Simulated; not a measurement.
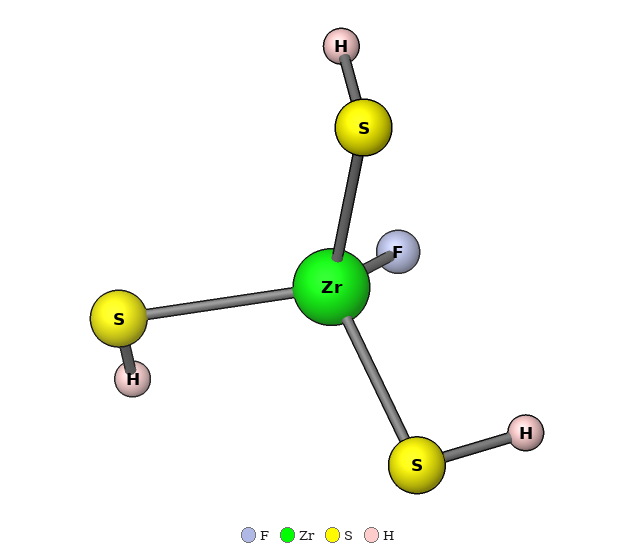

Charge 0, singlet. The geometry was computed by an optimisation with PBE0-D4/def2-TZVP. Program: an electronic-structure code.

Tabulate HOMO–LUMO gap (eV), dipole (D), HOMO energy (eV) at these levels: B3LYP-D4/def2-TZVPP; PBE-D4/def2-TZVPP; r2SCAN-D4/def2-TZVPP; ωB97M-V/def2-TZVPP.

| level | HOMO–LUMO gap (eV) | dipole (D) | HOMO energy (eV) |
| --- | --- | --- | --- |
| B3LYP-D4/def2-TZVPP | 5.23 | 1.21 | −7.60 |
| PBE-D4/def2-TZVPP | 3.72 | 1.27 | −6.68 |
| r2SCAN-D4/def2-TZVPP | 4.14 | 1.36 | −6.97 |
| ωB97M-V/def2-TZVPP | 9.81 | 1.32 | −9.97 |

Run times: 4 timed runs behind this (inputs of 8 atoms) took 3.6 to 19 s of wall time each, on 4 threads of Arm Neoverse V1. The hosts were shared, and the program was a development build.
